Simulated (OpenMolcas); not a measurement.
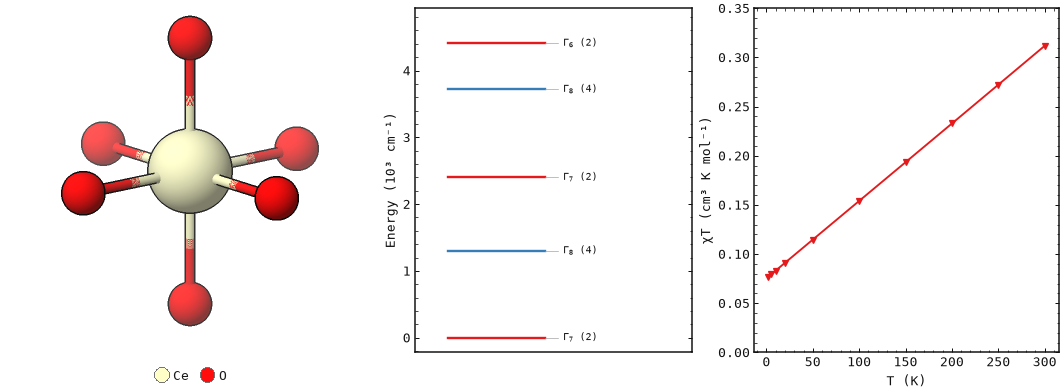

Ce³⁺ (4f) as a dopant in SrO, a cluster with its 6 nearest O²⁻ at 2.402 Å (octahedron) embedded in model potentials and point charges; the geometry was set, not optimised, and its levels and susceptibility. Labels give the representation in O, Td, D4 or D3 as the site allows (double group for half-integer spin) where it could be assigned and, in brackets, the degeneracy; spin-free states, where drawn, share the zero of the spin-orbit levels. The calculation used state-averaged CASSCF, active space 1 electron in the shell 4f, basis ANO-RCC-VDZP on all atoms, DKH2 scalar Hamiltonian, spin-orbit coupling by RASSI with atomic mean-field integrals (OpenMolcas). Powder susceptibility by Van Vleck's formula.

Describe the ground state and the low levels.

Answer. The ground level is Γ₇, a Kramers doublet, 100 % from states of spin multiplicity 2, effective J = 2.58, with |mJ| = 3/2 the largest share (80 %). Its principal g values are 0.90, 0.90 and 0.90, isotropic. The next level lies at 1,300 cm⁻¹ (Γ₈). The lowest J multiplet spreads over 1,300 cm⁻¹. χT is 0.0769 cm³ K mol⁻¹ at 2 K and 0.312 at 300 K, an effective moment of 1.58 μB. The active orbitals hold 98 to 100 % metal character (Löwdin), and the Mulliken charge of the metal is +2.31.

Note: the geometry is set by hand, with no relaxation and no charge compensation.

Run time: the OpenMolcas run behind this (19 atoms in its input) took 21 s of wall time on one thread of Arm Neoverse V1. Command: `OMP_NUM_THREADS=1 MOLCAS_MEM=2457 MOLCAS_PROJECT=a pymolcas a.inp > a.log`. The host was shared with other jobs.
